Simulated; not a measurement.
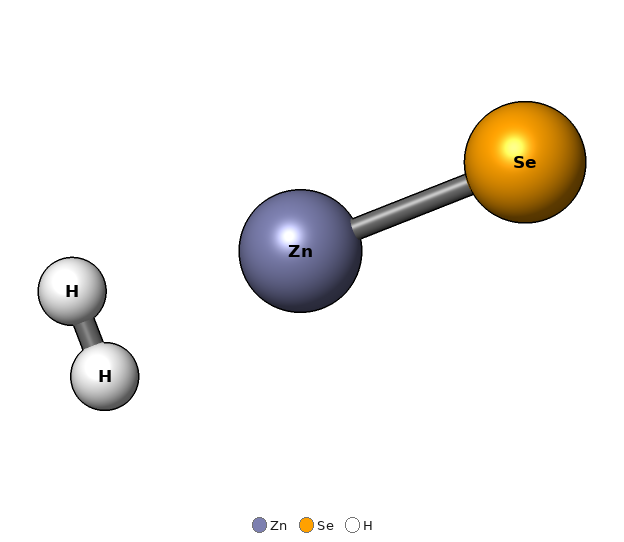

Computed geometry: PBE-D4/def2-SVP optimisation. No frequency run is at hand to confirm it as a minimum. Method: RKS PBE-D4/def2-SVP.

What does the calculation give?

The species is H2SeZn.
- dipole moment: 6.61 D

Cost: the run behind this (4 atoms in its input) took 15 s on 2 threads of Arm Neoverse V2. The host was shared with other jobs. The program was a development build.
